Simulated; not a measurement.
# 72-atom supercell of rutile SnO2 with displaced atoms, uniaxial strain +4.3 %

How much do forces and the gap depend on the functional when the atoms are displaced? Levels: PBEsol, HSE06 and r²SCAN.

All numbers are computed with an electronic-structure code (PAW, plane waves).

### Step 1. The system as built

72 atoms (24 Sn, 48 O); a = 9.538 Å, b = 9.538 Å, c = 10.051 Å, α = 90.00°, β = 90.00°, γ = 90.00°. All atoms were shaken off their sites by about 0.04 Å along each axis.

Steps to follow: (2) PBEsol single point at the single k point (¼, ¼, ¼), on 7 threads of Arm Neoverse-V2; (3) HSE06 single point at the single k point (¼, ¼, ¼), on 7 threads of Arm Neoverse-V2; (4) r²SCAN single point at the single k point (¼, ¼, ¼), on 7 threads of Arm Neoverse-V2.

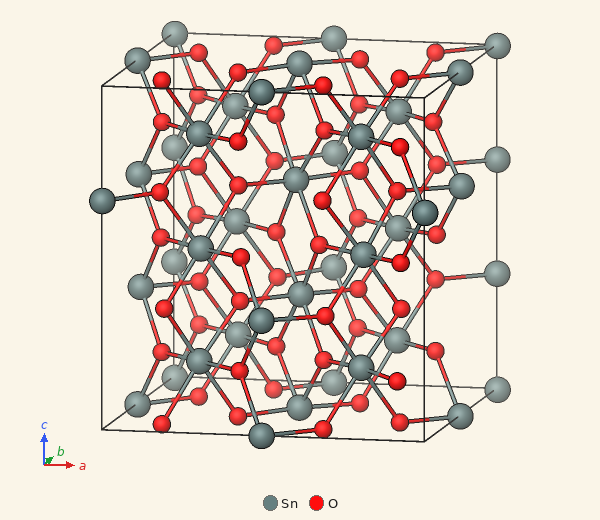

The starting cell, seen slightly off an axis (tin teal, oxygen red). Atoms on faces are repeated.

### Step 2. PBEsol single point

Input file in.yaml:

```yaml
crystal:
  lattice:
    - [9.538092, 0.000000, 0.000000]
    - [0.000000, 9.538092, 0.000000]
    - [0.000000, 0.000000, 10.050664]
  atoms:
    - { symbol: Sn, position: [0.004105, 0.995653, 0.996953] }
    - { symbol: Sn, position: [0.003522, 0.992280, 0.335040] }
    - { symbol: Sn, position: [0.001731, 0.003356, 0.665034] }
    - { symbol: Sn, position: [0.999240, 0.501754, 0.996109] }
    - { symbol: Sn, position: [0.009382, 0.502221, 0.337960] }
    - { symbol: Sn, position: [0.001808, 0.507001, 0.664860] }
    - { symbol: Sn, position: [0.496455, 0.998095, 0.999711] }
    - { symbol: Sn, position: [0.495917, 0.997203, 0.335034] }
    - { symbol: Sn, position: [0.500163, 0.991430, 0.668466] }
    - { symbol: Sn, position: [0.499911, 0.505922, 0.003627] }
    - { symbol: Sn, position: [0.506583, 0.494696, 0.335165] }
    - { symbol: Sn, position: [0.489884, 0.503203, 0.666033] }
    - { symbol: Sn, position: [0.244915, 0.259875, 0.167844] }
    - { symbol: Sn, position: [0.252607, 0.244886, 0.498227] }
    - { symbol: Sn, position: [0.246938, 0.249590, 0.831087] }
    - { symbol: Sn, position: [0.255662, 0.747366, 0.169655] }
    - { symbol: Sn, position: [0.252185, 0.743947, 0.499727] }
    - { symbol: Sn, position: [0.246339, 0.751337, 0.833836] }
    - { symbol: Sn, position: [0.749770, 0.243415, 0.168752] }
    - { symbol: Sn, position: [0.754883, 0.252827, 0.496217] }
    - { symbol: Sn, position: [0.749415, 0.243803, 0.840385] }
    - { symbol: Sn, position: [0.748007, 0.750044, 0.169844] }
    - { symbol: Sn, position: [0.752025, 0.745056, 0.496875] }
    - { symbol: Sn, position: [0.752987, 0.748231, 0.835853] }
    - { symbol: O, position: [0.153622, 0.148520, 0.998434] }
    - { symbol: O, position: [0.158508, 0.160236, 0.333216] }
    - { symbol: O, position: [0.144991, 0.159227, 0.671297] }
    - { symbol: O, position: [0.156483, 0.645379, 0.001987] }
    - { symbol: O, position: [0.156110, 0.654977, 0.334956] }
    - { symbol: O, position: [0.151970, 0.655271, 0.669534] }
    - { symbol: O, position: [0.653081, 0.150756, 0.000909] }
    - { symbol: O, position: [0.660355, 0.147425, 0.330961] }
    - { symbol: O, position: [0.651222, 0.147799, 0.666320] }
    - { symbol: O, position: [0.653948, 0.654920, 0.998605] }
    - { symbol: O, position: [0.649094, 0.653457, 0.330829] }
    - { symbol: O, position: [0.654793, 0.648824, 0.675675] }
    - { symbol: O, position: [0.345410, 0.344420, 0.997749] }
    - { symbol: O, position: [0.351785, 0.345196, 0.333184] }
    - { symbol: O, position: [0.346357, 0.346010, 0.669341] }
    - { symbol: O, position: [0.342070, 0.853821, 0.997020] }
    - { symbol: O, position: [0.355429, 0.846163, 0.325331] }
    - { symbol: O, position: [0.346058, 0.849706, 0.662306] }
    - { symbol: O, position: [0.845232, 0.352737, 0.996040] }
    - { symbol: O, position: [0.851511, 0.343847, 0.328087] }
    - { symbol: O, position: [0.838230, 0.349323, 0.669403] }
    - { symbol: O, position: [0.845031, 0.846366, 0.995504] }
    - { symbol: O, position: [0.845095, 0.847389, 0.335585] }
    - { symbol: O, position: [0.849124, 0.847691, 0.669146] }
    - { symbol: O, position: [0.094739, 0.409311, 0.166081] }
    - { symbol: O, position: [0.093461, 0.403826, 0.499888] }
    - { symbol: O, position: [0.096267, 0.406628, 0.835601] }
    - { symbol: O, position: [0.099301, 0.906984, 0.168724] }
    - { symbol: O, position: [0.092771, 0.900880, 0.488908] }
    - { symbol: O, position: [0.097093, 0.904088, 0.836682] }
    - { symbol: O, position: [0.598930, 0.399385, 0.161957] }
    - { symbol: O, position: [0.585847, 0.396030, 0.496754] }
    - { symbol: O, position: [0.600374, 0.404585, 0.828831] }
    - { symbol: O, position: [0.589234, 0.911600, 0.175044] }
    - { symbol: O, position: [0.591687, 0.906320, 0.495641] }
    - { symbol: O, position: [0.597411, 0.896756, 0.828277] }
    - { symbol: O, position: [0.404206, 0.104578, 0.168937] }
    - { symbol: O, position: [0.409906, 0.097955, 0.500766] }
    - { symbol: O, position: [0.400050, 0.103654, 0.836297] }
    - { symbol: O, position: [0.405978, 0.603429, 0.163439] }
    - { symbol: O, position: [0.408557, 0.593608, 0.497430] }
    - { symbol: O, position: [0.405270, 0.598009, 0.837825] }
    - { symbol: O, position: [0.894757, 0.095102, 0.157369] }
    - { symbol: O, position: [0.904135, 0.100414, 0.501213] }
    - { symbol: O, position: [0.904534, 0.090289, 0.839614] }
    - { symbol: O, position: [0.900811, 0.597024, 0.167672] }
    - { symbol: O, position: [0.903885, 0.599815, 0.505940] }
    - { symbol: O, position: [0.893610, 0.597637, 0.833928] }
  symmetry: { detect: false }
kpoints:
  mp_grid: { grid: [1, 1, 1], shift: [0.25, 0.25, 0.25] }
hamiltonian:
  xc: pbesol
scf:
  occupations: { method: fermi_dirac, width: 0.01 }
output:
  forces: true
  eigenvalues: true
  stress: true
  populations: true
  eigenstates: { kpoints: [[0.25, 0.25, 0.25]], e_range: [-6.0, 6.0], localisation: true }
```

The log of this run was not kept. Its report gave:

```tsv
item	value
plane waves	17865
k points	1
bands	384
electrons	624
SCF iterations	10
free energy (eV)	-169712.3220
E at zero smearing (eV)	-169712.3220
Fermi energy (eV)	9.296
largest force (eV/Å)	2.629 on atom 2
pressure (GPa)	-7.52
```

It took 42 s on 7 threads of Arm Neoverse-V2, shared host; peak memory 2.8 GiB.

Top filled level 8.571 eV, lowest empty level 10.021 eV: 1.45 eV apart at the single k point (¼, ¼, ¼).

Frontier states and how far they spread:

```tsv
level (eV)	spin	filling	atoms sharing it	main element	its share	largest atom
-0.51	both	2.00	18.0	O	0.98	O37 (0.12)
-0.47	both	2.00	12.6	O	0.97	O45 (0.23)
-0.45	both	2.00	19.5	O	0.97	O36 (0.12)
-0.39	both	2.00	19.1	O	0.98	O43 (0.11)
-0.29	both	2.00	11.4	O	0.98	O33 (0.20)
-0.22	both	2.00	12.8	O	0.98	O61 (0.19)
0.00	both	2.00	7.9	O	0.98	O57 (0.30)
1.45	both	0.00	69.2	O	0.62	–
```

Root-mean-square force by element: Sn 1.73, O 1.14 eV/Å; the largest is 2.63 eV/Å.

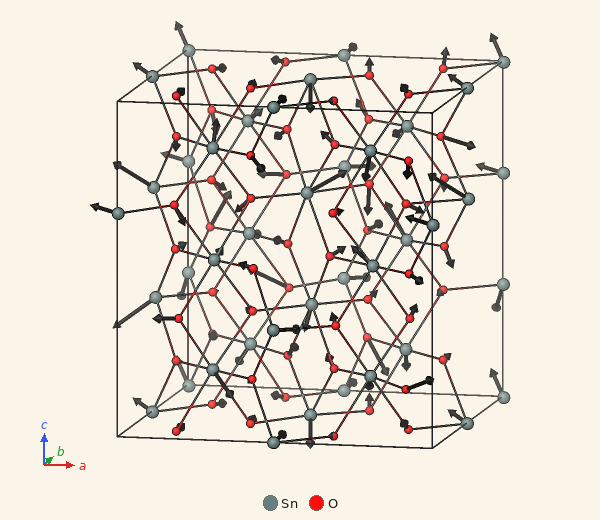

Forces as black arrows, 0.68 Å for 1 eV/Å.

### Step 3. Single point with HSE06

Changes to in.yaml since step 2:

```diff
@@ -82,3 +82,3 @@
 hamiltonian:
-  xc: pbesol
+  xc: hse06
 scf:
@@ -88,3 +88,2 @@
   eigenvalues: true
-  stress: true
   populations: true
```

The log of this run was not kept. Its report gave:

```tsv
item	value
plane waves	17865
k points	1
bands	384
electrons	624
SCF iterations	18
outer exchange loops	2
free energy (eV)	-171900.6266
E at zero smearing (eV)	-171900.6266
Fermi energy (eV)	8.987
largest force (eV/Å)	2.817 on atom 6
```

Wall time 8.7 min (7 threads of Arm Neoverse-V2, shared host); peak memory 6.5 GiB.

Top filled level 7.460 eV, lowest empty level 10.515 eV: 3.06 eV apart at the single k point (¼, ¼, ¼).

The states next to the gap (eigenstates.tsv), from the top filled level:

```tsv
level (eV)	spin	filling	atoms sharing it	main element	its share	largest atom
-0.49	both	2.00	26.2	O	0.96	–
-0.48	both	2.00	26.0	O	0.97	–
-0.44	both	2.00	18.4	O	0.97	O45 (0.13)
-0.40	both	2.00	18.7	O	0.97	O45 (0.14)
-0.29	both	2.00	8.3	O	0.97	O33 (0.27)
-0.24	both	2.00	12.1	O	0.98	O61 (0.20)
0.00	both	2.00	5.7	O	0.98	O57 (0.38)
3.06	both	0.00	66.5	O	0.58	–
```

Root-mean-square force by element: Sn 1.84, O 1.22 eV/Å; the largest is 2.82 eV/Å.

Against PBEsol, the force components have a slope of 1.063 and differ by 0.074 eV/Å rms.

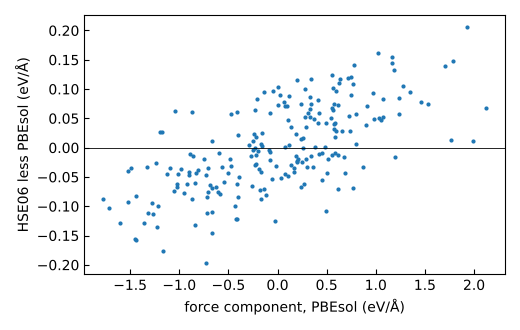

Change of each force component from PBEsol to HSE06.

### Step 4. Single point with r²SCAN

Changes to in.yaml since step 3:

```diff
@@ -82,3 +82,3 @@
 hamiltonian:
-  xc: hse06
+  xc: r2scan
 scf:
```

The log of this run was not kept. Its report gave:

```tsv
item	value
plane waves	23249
k points	1
bands	384
electrons	624
SCF iterations	10
free energy (eV)	-172223.8460
E at zero smearing (eV)	-172223.8460
Fermi energy (eV)	9.338
largest force (eV/Å)	2.797 on atom 6
```

Run time: 66 s. Hardware: 7 threads of Arm Neoverse-V2, shared host; peak memory 4.2 GiB.

Top filled level 8.323 eV, lowest empty level 10.352 eV: 2.03 eV apart at the single k point (¼, ¼, ¼).

The states next to the gap (eigenstates.tsv), from the top filled level:

```tsv
level (eV)	spin	filling	atoms sharing it	main element	its share	largest atom
-0.54	both	2.00	17.0	O	0.97	O37 (0.14)
-0.49	both	2.00	21.6	O	0.97	–
-0.47	both	2.00	11.6	O	0.97	O45 (0.24)
-0.41	both	2.00	18.9	O	0.98	O43 (0.12)
-0.30	both	2.00	9.0	O	0.98	O33 (0.25)
-0.24	both	2.00	11.5	O	0.98	O61 (0.22)
0.00	both	2.00	6.1	O	0.98	O57 (0.36)
2.03	both	0.00	67.3	O	0.59	–
```

Root-mean-square force by element: Sn 1.84, O 1.21 eV/Å; the largest is 2.80 eV/Å.

Against PBEsol, the force components have a slope of 1.058 and differ by 0.058 eV/Å rms.

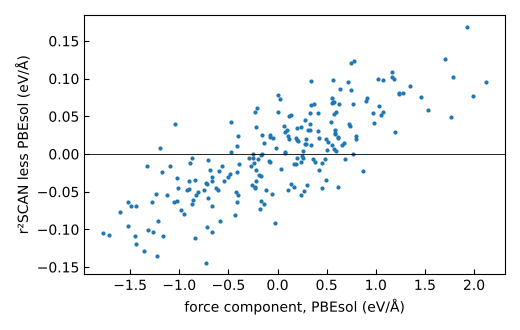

Change of each force component from PBEsol to r²SCAN.

### Step 5. Results

| level | time | top filled to lowest empty (eV) | pressure (GPa) | force change (eV/Å rms) |
| --- | --- | --- | --- | --- |
| PBEsol | 42 s (7 CPU threads) | 1.45 | -7.52 | 0 |
| HSE06 | 8.7 min (7 CPU threads) | 3.06 | - | 0.074 |
| r²SCAN | 66 s (7 CPU threads) | 2.03 | - | 0.058 |

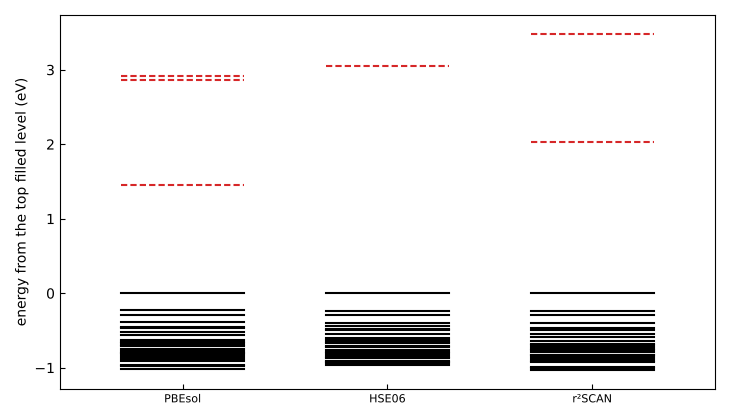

Levels near the gap by PBEsol, HSE06, r²SCAN: filled black, empty red and dashed.

At the same k points, PBEsol gives a spacing 1.61 eV smaller and r²SCAN gives a spacing 1.03 eV smaller than the 3.06 eV of HSE06. Exact exchange costs time: HSE06 ran about 12 times as long as PBEsol on the same kind of device. HSE06 forces are 6 % stiffer than those of PBEsol by the slope, and differ by 0.07 eV/Å rms. With one k point the spacing samples only the states that fold onto it, so it can exceed the gap over the zone.
